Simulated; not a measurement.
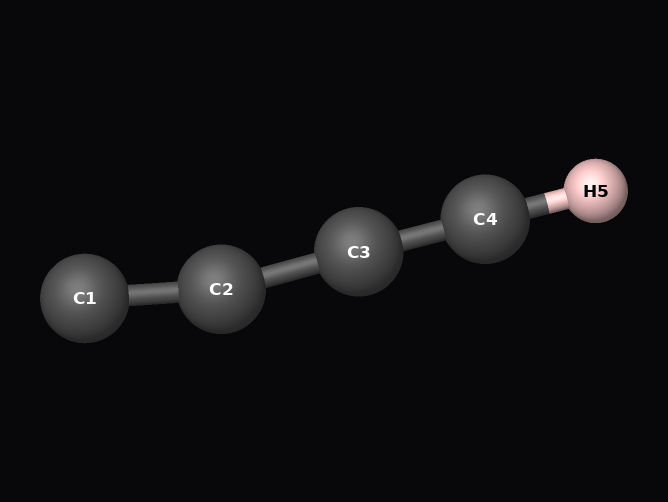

Numbered structure. State: neutral, doublet. The geometry was computed by an optimisation with PBE0-D4/def2-TZVP. No frequency run is at hand to confirm it as a minimum.

### How are the neighbours of atom 4 arranged?

C4 has 2 neighbours (C3 at 1.22, H5 at 1.07 Å); the arrangement is linear.

### Describe the coordination of atom 3.

C3 has 2 neighbours (C2 at 1.33, C4 at 1.22 Å); the arrangement is linear.

Run time: the PBE0-D4/def2-TZVP run behind this (5 atoms in its input) took 30 s (wall time) on 2 threads of Arm Neoverse V2. The host was shared with other jobs. The program was a development build.
